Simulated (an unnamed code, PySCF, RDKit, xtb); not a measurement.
**NbHOF4: ranking a sample of isomers**

A sample of isomers of NbHOF4 is drawn. Aim: find which of them has the lowest free energy at 298.15 K, then its properties. The sample is small against all isomers, and the most stable one of this formula need not be in it. One structure proposed beforehand is put among the starts (marked given), to see whether the search confirms or beats it.

The funnel: GFN2-xTB relaxations, single points with a density functional, relaxations at PBE0-D4/def2-SVP, harmonic vibrations, and a last energy at a higher level. All values are calculated.

4 further runs of the same task are left out: 4 set aside as unsound or not needed.

## (1) Drawing up candidates

Isomers were drawn by moving bonds and hydrogen atoms under normal valences; this is a sample, not all of them. O–O, O–halogen and N–halogen bonds and N–N–N chains are not drawn. That gives 1 candidate.

| label | SMILES | spin |
| --- | --- | --- |
| c223 | [OH][Nb]([F])([F])([F])[F] | singlet |

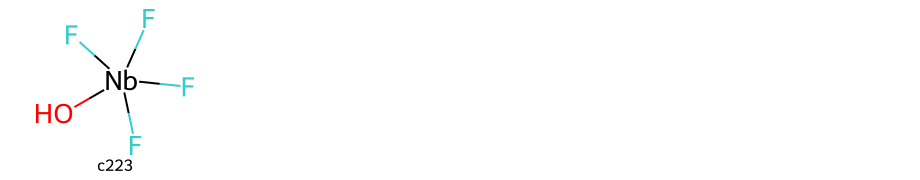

Structural formulas of the candidates.

Candidates are built by distance geometry, with a force field where one applies, in up to four conformers (letters a to d). 6 more come from a given structure, shaken or with two atoms exchanged.

## (2) First filter: tight binding

All 10 starts are relaxed the same way. One of them, c693 (given structure shaken), in full:

Input file start.xyz:

```xyz
7
c693
F      1.434666     0.159880     0.055126
F     -1.602122     1.454294    -1.588495
F     -0.627693     2.058960    -0.791003
F     -0.167987     1.744071     0.993999
Nb    -0.698812    -0.827098     0.079884
O      1.502647    -1.495285     0.827806
H      0.826428    -2.285239     1.277805
```

Run with:

```console
$ xtb start.xyz --gfn 2 --opt
```

Log, cut to the lines that bear on the results:

```text
* xtb version 6.7.1
[...]
          :  # basis functions                  31          :
[...]
          :  # electrons                        40          :
[...]
          :  Hamiltonian                  GFN2-xTB          :
[...]
          :  net charge                          0          :
          :  unpaired electrons                  0          :
[...]
   *** convergence criteria satisfied after 184 iterations ***
[...]
   *** GEOMETRY OPTIMIZATION CONVERGED AFTER 29 ITERATIONS ***
[...]
   *** convergence criteria satisfied after 3 iterations ***
[...]
         ::                     SUMMARY                     ::
         :::::::::::::::::::::::::::::::::::::::::::::::::::::
         :: total energy             -25.578752506426 Eh    ::
         :: gradient norm              0.000379153465 Eh/a0 ::
         :: HOMO-LUMO gap              4.936059625492 eV    ::
         ::.................................................::
         :: SCC energy               -25.629130704711 Eh    ::
         :: -> isotropic ES            0.077239966268 Eh    ::
         :: -> anisotropic ES         -0.001314969179 Eh    ::
         :: -> anisotropic XC         -0.000467279951 Eh    ::
         :: -> dispersion             -0.003258441924 Eh    ::
         :: repulsion energy           0.050378198284 Eh    ::
         :: add. restraining           0.000000000000 Eh    ::
         :: total charge              -0.000000000000 e     ::
         :::::::::::::::::::::::::::::::::::::::::::::::::::::
[...]
        20        2.0000           -0.5262423             -14.3198 (HOMO)
        21                         -0.3448455              -9.3837 (LUMO)
[...]
     #   Z          covCN         q      C6AA      α(0)
     1   9          0.671    -0.167    10.923     3.901
     2   9          0.671    -0.168    10.926     3.902
     3   9          0.671    -0.200    11.257     3.961
     4   9          0.671    -0.167    10.923     3.901
     5  41          3.421     0.652   186.949    23.015
     6   8          1.539    -0.332    19.661     5.982
     7   1          0.809     0.383     0.517     1.129
[...]
     #   Z sym  total        # sym  WBO       # sym  WBO       # sym  WBO
 ---------------------------------------------------------------------------
     1   9      1.425 --     5      1.220
     2   9      1.425 --     5      1.219
     3   9      1.386 --     5      1.163
     4   9      1.425 --     5      1.220
     5  41      6.322 --     6      1.474     4      1.220     1      1.220
                             2      1.219     3      1.163
     6   8      2.543 --     5      1.474     7      0.820
     7   1      0.854 --     6      0.820
 ---------------------------------------------------------------------------
[...]
molecular dipole:
                 x           y           z       tot (Debye)
 q only:        0.222      -1.463       0.654
   full:        0.221      -1.462       0.654       4.110
molecular quadrupole (traceless):
[...]
          | TOTAL ENERGY              -25.578752506426 Eh   |
          | GRADIENT NORM               0.000379153465 Eh/α |
          | HOMO-LUMO GAP               4.936059625492 eV   |
           -------------------------------------------------
[...]
```

## (3) The minima found

5 of the 10 relaxations converged; 2 ended on a minimum already found. 3 distinct structures remain:

| label | start | SMILES after | spin | energy (kcal/mol) |
| --- | --- | --- | --- | --- |
| c693 | altered | [OH][Nb]([F])([F])([F])[F] | singlet | 0.0 |
| c223d | drawn | [OH][Nb]([F])([F])([F])[F] | singlet | 1.6 |
| c047 | altered | [OH][Nb]([F])([F])([F])[F] | triplet | 72.5 |

GFN2-xTB has no spin polarisation, so it can't rank spin states and is rough for open shells.

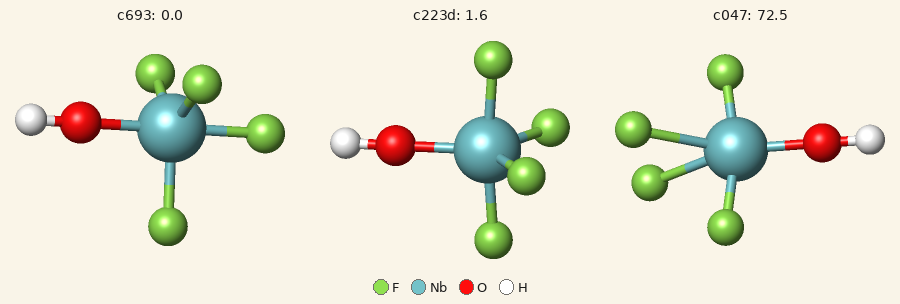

The 3 lowest minima that did not fall apart, with their GFN2-xTB energies in kcal/mol.

## (4) Second filter: single points

A choice of the minima (the low ones first, few conformers of a pattern, up to a cap) and the lowest that fell apart get a single point at r2SCAN-D4/def2-SVP on the tight-binding geometry, and one at HF/STO-3G for comparison. The first, c693:

Input file input.yaml:

```yaml
crystal:
  periodic: [false, false, false]
  atoms:
    - {symbol: F, position_ang: [1.769513, 0.483800, -0.662066]}
    - {symbol: F, position_ang: [-1.314131, -0.177615, -1.095597]}
    - {symbol: F, position_ang: [-0.203292, 2.079080, -0.758506]}
    - {symbol: F, position_ang: [-0.340211, 1.185115, 1.613727]}
    - {symbol: Nb, position_ang: [0.046284, 0.435561, -0.020192]}
    - {symbol: O, position_ang: [0.287714, -1.161702, 0.695781]}
    - {symbol: H, position_ang: [0.421250, -2.034656, 1.081975]}
basis:
  gaussian:
    orbitals: def2-SVP
hamiltonian:
  xc: r2scan
  dispersion: d4
scf:
  lower_state_search: "off"
output:
  orbitals: {seedname: orbitals}
```

Run with:

```console
$ dft run input.yaml --threads 2 --pin off --max-ram 5220MiB --events-out events.jsonl --progress --plain --runs-dir runs
```

Log, cut to the lines that bear on the results:

```text
Warning: RAYON_NUM_THREADS=2 ignored (pool sized by the plan → 2); use --threads N
Functional definition: r2SCAN
  name "r2SCAN"
[...]
1070 factors; their error is unknown
[...]
mean field -14474.93543562 eV, -531.9440657954 hartree, gradient 9.6e-6 eV, S^2 0.000000; 0 other end points of the search recorded, 0 dependent functions left out
reference -14474.93546468 eV, -531.9440668634 hartree; 29, 29 occupied and 77, 77 virtual orbitals, 1070 factors
Total energy: -14474.96718063 eV, -531.9452324028 hartree
Checks for a lower state left out: stability, starts, cluster_reference, orbital_swaps, neighbouring_geometries, increment
```

Wall time 2.6 s (2 threads of Arm Neoverse V1, shared host).

Relative energies in kcal/mol, each column from its lowest structure that stays in one piece:

| label | SMILES | spin | GFN2-xTB | HF/STO-3G | r2SCAN-D4/def2-SVP |
| --- | --- | --- | --- | --- | --- |
| c693 | [OH][Nb]([F])([F])([F])[F] | singlet | 0.0 | 0.0 | 0.0 |
| c223d | [OH][Nb]([F])([F])([F])[F] | singlet | 1.6 | 4.6 | 1.7 |
| c047 | [OH][Nb]([F])([F])([F])[F] | triplet | 72.5 | 122.3 | 129.5 |

## (5) Relaxing the best candidates

3 candidates are relaxed at PBE0-D4/def2-SVP (chosen among the lowest in one piece, with other spins of them). The first, c693:

input.yaml, as its differences from that of step 4:

```diff
@@ -1 +1,3 @@
+basis:
+  gaussian: {orbitals: def2-SVP}
 crystal:
@@ -10,11 +12,4 @@
     - {symbol: H, position_ang: [0.421250, -2.034656, 1.081975]}
-basis:
-  gaussian:
-    orbitals: def2-SVP
-hamiltonian:
-  xc: r2scan
-  dispersion: d4
-scf:
-  lower_state_search: "off"
-output:
-  orbitals: {seedname: orbitals}
+hamiltonian: {xc: pbe0, dispersion: d4}
+scf: {lower_state_search: off}
+relax: {f_tol: 0.003}
```

Run with:

```console
$ dft run input.yaml --threads 2 --pin off --max-ram 5220MiB --events-out events.jsonl --progress --plain --runs-dir runs
```

Log, cut to the lines that bear on the results:

```text
Warning: RAYON_NUM_THREADS=2 ignored (pool sized by the plan → 2); use --threads N
[...]
Functional definition: PBE0
  name "PBE0"
[...]
1106 factors; integrals over basis functions are off by at most 2.0e-4 eV
[...]
mean field -14466.31386113 eV, -531.6272287769 hartree, gradient 5.9e-6 eV, S^2 0.000000; 0 other end points of the search recorded, 0 dependent functions left out
[...]
reference -14466.31391950 eV, -531.6272309218 hartree; 29, 29 occupied and 77, 77 virtual orbitals, 1106 factors
relax step   1: F+E_penalty+E_count = -14466.42504992 eV  Δ(F+E_penalty+E_count) = +0.000e0 eV  max|allowed force component| = 3.679e0 eV/Å  Δτ_max = 0.0000 Å  (16 SCF iters, accepted)
[...]
relax step   5: F+E_penalty+E_count = -14466.64518240 eV  Δ(F+E_penalty+E_count) = -1.438e-5 eV  max|allowed force component| = 3.812e-3 eV/Å  Δτ_max = 0.0016 Å  (15 SCF iters, accepted)
[...]
relax step   6: F+E_penalty+E_count = -14466.64518290 eV  Δ(F+E_penalty+E_count) = -4.970e-7 eV  max|allowed force component| = 2.368e-4 eV/Å  Δτ_max = 0.0007 Å  (13 SCF iters, accepted)
Total energy: -14466.64524124 eV, -531.6394067711 hartree
Atom 0 at     1.772151     0.495237    -0.670312 Å, force     0.000059    -0.000015    -0.000046 eV/Å
Atom 1 at    -1.320011    -0.166953    -1.103026 Å, force    -0.000035    -0.000033    -0.000083 eV/Å
Atom 2 at    -0.212194     2.145906    -0.787280 Å, force    -0.000015    -0.000020     0.000057 eV/Å
Atom 3 at    -0.344943     1.197119     1.612571 Å, force     0.000009    -0.000006     0.000067 eV/Å
Atom 4 at     0.044067     0.453603    -0.029070 Å, force    -0.000033     0.000237    -0.000115 eV/Å
Atom 5 at     0.298252    -1.224037     0.722184 Å, force    -0.000001     0.000002    -0.000030 eV/Å
Atom 6 at     0.429805    -2.091293     1.110055 Å, force     0.000017    -0.000164     0.000150 eV/Å
Dipole moment:     0.103077    -0.680203     0.304528 e Å
Checks for a lower state left out: stability, starts, cluster_reference, orbital_swaps, neighbouring_geometries, increment
```

Run time: 14 s. Hardware: 2 threads of Arm Neoverse V1, shared host.

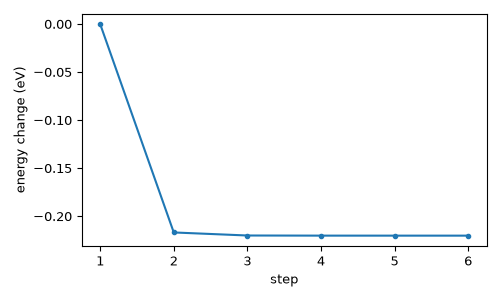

Energy along the run, all evaluated steps.

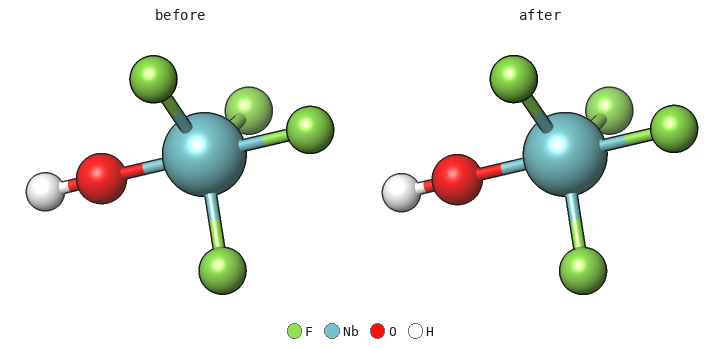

Before and after, at one scale.

After the run. Bond lengths: F1–Nb5 1.844 Å, F2–Nb5 1.844 Å, F3–Nb5 1.872 Å, F4–Nb5 1.844 Å, Nb5–O6 1.856 Å, O6–H7 0.959 Å. Some angles: F1–Nb5–F2 119.9°, F1–Nb5–F3 88.1°, F1–Nb5–F4 119.9°, F1–Nb5–O6 91.9°, F2–Nb5–F3 88.1°, F2–Nb5–F4 119.9°, F2–Nb5–O6 91.9°, F3–Nb5–F4 88.1°, F3–Nb5–O6 180.0°, F4–Nb5–O6 91.9°.

## (6) Ranking at PBE0-D4/def2-SVP

| label | spin | r2SCAN-D4/def2-SVP (kcal/mol) | PBE0-D4/def2-SVP, relaxed (kcal/mol) | time |
| --- | --- | --- | --- | --- |
| c223d | singlet | 1.7 | 0.0 | 24 s |
| c693 | singlet | 0.0 | 0.2 | 14 s |
| c047 | triplet | 129.5 | 113.8 | 2 min |

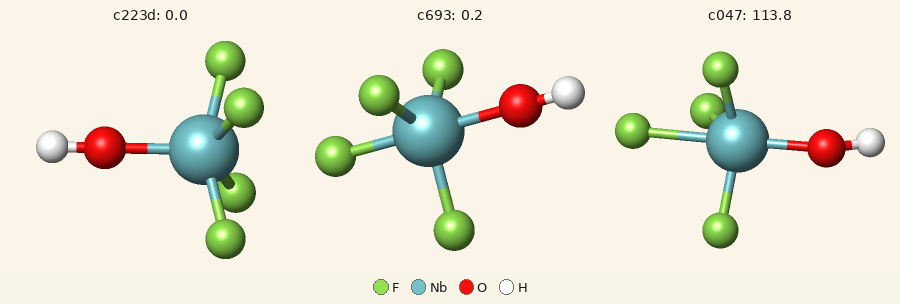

The relaxed structures, with energies at PBE0-D4/def2-SVP in kcal/mol.

## (7) Vibrations and thermal terms

The lowest few in one piece go on as finalists. Harmonic vibrations at PBE0-D4/def2-SVP test each finalist and give the zero-point energy and the thermal terms. The first, c693:

Input file input.yaml:

```yaml
crystal:
  periodic: [false, false, false]
  atoms:
    - symbol: F
      position_ang: [1.772151, 0.495237, -0.670312]
    - symbol: F
      position_ang: [-1.320011, -0.166953, -1.103026]
    - symbol: F
      position_ang: [-0.212194, 2.145906, -0.787280]
    - symbol: F
      position_ang: [-0.344943, 1.197119, 1.612571]
    - symbol: Nb
      position_ang: [0.044067, 0.453603, -0.029070]
    - symbol: O
      position_ang: [0.298252, -1.224037, 0.722184]
    - symbol: H
      position_ang: [0.429805, -2.091293, 1.110055]
basis:
  gaussian:
    orbitals: def2-SVP
hamiltonian:
  xc: pbe0
  dispersion: d4
phonons: {}
scf:
  lower_state_search: "off"
```

Run with:

```console
$ dft run input.yaml --threads 2 --pin off --max-ram 5220MiB --events-out events.jsonl --progress --plain --runs-dir runs
```

Log, cut to the lines that bear on the results:

```text
Warning: RAYON_NUM_THREADS=2 ignored (pool sized by the plan → 2); use --threads N
[... 2 set-up lines as earlier in the session ...]
[...]
1106 factors; integrals over basis functions are off by at most 2.0e-4 eV
[...]
mean field -14466.53591902 eV, -531.6353892538 hartree, gradient 2.9e-6 eV, S^2 0.000000; 0 other end points of the search recorded, 0 dependent functions left out
[...]
reference -14466.53597736 eV, -531.6353913977 hartree; 29, 29 occupied and 77, 77 virtual orbitals, 1106 factors
[...]
1106 factors; integrals over basis functions are off by at most 2.0e-4 eV
mean field -14466.53585588 eV, -531.6353869335 hartree, gradient 2.3e-6 eV, S^2 0.000000; 0 other end points of the search recorded, 0 dependent functions left out
[...]
reference -14466.53591423 eV, -531.6353890776 hartree; 29, 29 occupied and 77, 77 virtual orbitals, 1106 factors
[...]
Total energy: -14466.64524117 eV, -531.6394067688 hartree
Atom 0 at     1.772151     0.495237    -0.670312 Å, force     0.000059    -0.000018    -0.000047 eV/Å
Atom 1 at    -1.320011    -0.166953    -1.103026 Å, force    -0.000042    -0.000035    -0.000089 eV/Å
Atom 2 at    -0.212194     2.145906    -0.787280 Å, force    -0.000016    -0.000030     0.000060 eV/Å
Atom 3 at    -0.344943     1.197119     1.612571 Å, force     0.000005    -0.000004     0.000078 eV/Å
Atom 4 at     0.044067     0.453603    -0.029070 Å, force    -0.000023     0.000249    -0.000123 eV/Å
Atom 5 at     0.298252    -1.224037     0.722184 Å, force    -0.000003     0.000013    -0.000035 eV/Å
Atom 6 at     0.429805    -2.091293     1.110055 Å, force     0.000019    -0.000176     0.000156 eV/Å
Dipole moment:     0.103077    -0.680203     0.304528 e Å
Vibrations: 88.64 88.74 198.20 198.21 275.02 288.15 288.20 447.46 447.55 654.97 727.78 748.12 748.15 793.26 3986.51 cm⁻¹, zero-point energy 0.618616 eV
Checks for a lower state left out: stability, starts, cluster_reference, orbital_swaps, neighbouring_geometries, increment
```

Run time: 89 s. Hardware: 2 threads of Arm Neoverse V1, shared host.

## (8) c223d is a saddle point: moving off it

The lowest mode of c223d is imaginary, 78i cm⁻¹. The structure is pushed 0.25 Å along it and relaxed again.

Input file input.yaml:

```yaml
crystal:
  periodic: [false, false, false]
  atoms:
    - {symbol: F, position_ang: [-0.871401, -0.524684, 1.217058]}
    - {symbol: F, position_ang: [2.009463, 1.707317, 1.519130]}
    - {symbol: F, position_ang: [1.363458, -0.261607, 0.050084]}
    - {symbol: F, position_ang: [0.015439, 1.067035, 2.972538]}
    - {symbol: Nb, position_ang: [0.373733, 0.864125, 1.141887]}
    - {symbol: O, position_ang: [-0.506692, 2.113783, 0.185129]}
    - {symbol: H, position_ang: [-0.763535, 2.938770, -0.302581]}
basis:
  gaussian:
    orbitals: def2-SVP
hamiltonian:
  xc: {name: PBE0}
  dispersion: d4
scf:
  lower_state_search: "off"
relax:
  f_tol: 0.003
```

Run with:

```console
$ dft run input.yaml --threads 2 --pin off --max-ram 5220MiB --events-out events.jsonl --progress --plain --runs-dir runs
```

Log, cut to the lines that bear on the results:

```text
Warning: RAYON_NUM_THREADS=2 ignored (pool sized by the plan → 2); use --threads N
[...]
[... 2 set-up lines as earlier in the session ...]
[...]
1102 factors; integrals over basis functions are off by at most 2.2e-4 eV
[...]
mean field -14466.50729638 eV, -531.6343373913 hartree, gradient 1.8e-6 eV, S^2 0.000000; 0 other end points of the search recorded, 0 dependent functions left out
[...]
reference -14466.50735463 eV, -531.6343395318 hartree; 29, 29 occupied and 77, 77 virtual orbitals, 1102 factors
relax step   1: F+E_penalty+E_count = -14466.61647483 eV  Δ(F+E_penalty+E_count) = +0.000e0 eV  max|allowed force component| = 1.654e0 eV/Å  Δτ_max = 0.0000 Å  (18 SCF iters, accepted)
[...]
relax step   7: F+E_penalty+E_count = -14466.65687419 eV  Δ(F+E_penalty+E_count) = -1.707e-4 eV  max|allowed force component| = 5.252e-2 eV/Å  Δτ_max = 0.0222 Å  (21 SCF iters, accepted)
[...]
relax step  24: F+E_penalty+E_count = -14466.66442437 eV  Δ(F+E_penalty+E_count) = -2.530e-6 eV  max|allowed force component| = 1.385e-3 eV/Å  Δτ_max = 0.0027 Å  (14 SCF iters, accepted)
Total energy: -14466.66448311 eV, -531.6401138971 hartree
Atom 0 at    -0.999311    -0.480807     1.124849 Å, force    -0.000082     0.000681    -0.000332 eV/Å
Atom 1 at     1.808395     1.970161     1.325135 Å, force     0.000287    -0.000565     0.000374 eV/Å
Atom 2 at     1.428987    -0.327893     0.220117 Å, force     0.000865    -0.000081    -0.000438 eV/Å
Atom 3 at     0.133521     0.930014     2.986219 Å, force     0.000279     0.000471     0.000778 eV/Å
Atom 4 at     0.331790     0.826403     1.153764 Å, force    -0.000302    -0.000021    -0.000093 eV/Å
Atom 5 at    -0.619784     2.047531     0.152816 Å, force    -0.001385    -0.000175    -0.000642 eV/Å
Atom 6 at    -0.463132     2.939330    -0.179655 Å, force     0.000338    -0.000310     0.000353 eV/Å
Dipole moment:    -0.118099     0.513040    -0.288727 e Å
Checks for a lower state left out: stability, starts, cluster_reference, orbital_swaps, neighbouring_geometries, increment
```

Wall time 57 s (2 threads of Arm Neoverse V1, shared host).

The energy changes by -0.19 kcal/mol.

## (9) Zero-point energy and free-energy terms

At 298.15 K and 1 atm, ideal gas, rigid rotor and harmonic oscillator:

| label | SMILES | spin | point group | lowest mode (cm⁻¹) | zero-point (kcal/mol) | G − E (kcal/mol) |
| --- | --- | --- | --- | --- | --- | --- |
| c223d | [OH][Nb]([F])([F])([F])[F] | singlet | Cs | 53 | 13.8 | -7.3 |
| c693 | [OH][Nb]([F])([F])([F])[F] | singlet | C3v | 89 | 14.3 | -5.9 |
| c047 | [OH][Nb]([F])([F])([F])[F] | triplet | Cs | 86 | 13.0 | -9.0 |

## (10) Last filter: a higher level

Each finalist gets a single point at CCSD(T)/def2-SVP + MP2/def2-TZVPP - MP2/def2-SVP.

c223d, CCSD(T)/def2-SVP:

Input file input.yaml:

```yaml
crystal:
  periodic: [false, false, false]
  atoms:
    - {symbol: F, position_ang: [-0.999311, -0.480807, 1.124849]}
    - {symbol: F, position_ang: [1.808395, 1.970161, 1.325135]}
    - {symbol: F, position_ang: [1.428987, -0.327893, 0.220117]}
    - {symbol: F, position_ang: [0.133521, 0.930014, 2.986219]}
    - {symbol: Nb, position_ang: [0.331790, 0.826403, 1.153764]}
    - {symbol: O, position_ang: [-0.619784, 2.047531, 0.152816]}
    - {symbol: H, position_ang: [-0.463132, 2.939330, -0.179655]}
basis:
  gaussian:
    orbitals: def2-SVP
correlation:
  method: ccsd_t
  frozen_orbitals: {F: 1, O: 1, Nb: 0, H: 0}
```

Run with:

```console
$ dft run input.yaml --threads 2 --pin off --max-ram 5220MiB --events-out events.jsonl --progress --plain --runs-dir runs
```

Log, cut to the lines that bear on the results:

```text
Warning: RAYON_NUM_THREADS=2 ignored (pool sized by the plan → 2); use --threads N
Functional definition: HF
  name "HF"
[...]
1012 factors; integrals over basis functions are off by at most 9.5e-4 eV
[...]
mean field -14407.03582007 eV, -529.4488009481 hartree, gradient 2.5e-6 eV, S^2 0.000000; 0 other end points of the search recorded, 0 dependent functions left out
5 core orbitals not correlated: weight in the atoms' cores, before any rotation towards them, 1.000 or more for the frozen orbitals, at most 0.000 for the correlated occupied ones
reference -14407.03582007 eV, -529.4488009481 hartree; 24, 24 occupied and 77, 77 virtual orbitals, 1012 factors
second order -34.49439521 eV of doubles, -0.00000000 eV of singles
cycle   1  -32.67727180 eV  change     1.8e0 eV  update   2.3e-1
[...]
cycle  11  -34.03333045 eV  change    4.1e-5 eV  update   1.4e-5
perturbative correction -1.03532979 eV, -0.0380476679 hartree
Total energy: -14442.10448032 eV, -530.7375504416 hartree
```

It took 29 s on 2 threads of Arm Neoverse V1, shared host; peak memory 0.64 GiB.

## (11) c223d at MP2/def2-TZVPP

input.yaml, as its differences from that of step 10:

```diff
@@ -11,6 +11,3 @@
 basis:
-  gaussian:
-    orbitals: def2-SVP
-correlation:
-  method: ccsd_t
-  frozen_orbitals: {F: 1, O: 1, Nb: 0, H: 0}
+  gaussian: {orbitals: def2-TZVPP}
+correlation: {method: mp2, frozen_orbitals: {F: 1, O: 1, Nb: 0, H: 0}}
```

Run with:

```console
$ dft run input.yaml --threads 2 --pin off --max-ram 5220MiB --events-out events.jsonl --progress --plain --runs-dir runs
```

Log:

```text
Warning: RAYON_NUM_THREADS=2 ignored (pool sized by the plan → 2); use --threads N
[... 2 set-up lines as earlier in the session ...]
  exchange = exact_x
  correlation = 0
1495 factors; integrals over basis functions are off by at most 1.2e-3 eV
mean field evaluation 1: about -14414.7131 eV, gradient 7.7e1 eV
mean field evaluation 2: about -14414.8969 eV, gradient 7.7e1 eV
mean field evaluation 4: about -14424.1354 eV, gradient 3.5e0 eV
mean field evaluation 8: about -14424.2111 eV, gradient 3.8e-1 eV
mean field -14424.21169903 eV, -530.0800028574 hartree, gradient 4.3e-6 eV, S^2 0.000000; 0 other end points of the search recorded, 0 dependent functions left out
5 core orbitals not correlated: weight in the atoms' cores, before any rotation towards them, 1.000 or more for the frozen orbitals, at most 0.000 for the correlated occupied ones
reference -14424.21169903 eV, -530.0800028574 hartree; 24, 24 occupied and 196, 196 virtual orbitals, 1495 factors
second order -46.43235386 eV of doubles, -0.00000000 eV of singles
Total energy: -14470.64405289 eV, -531.7863603887 hartree
```

Run time: 8.4 s. Hardware: 2 threads of Arm Neoverse V1, shared host.

(Continued in part 2 of 2.)
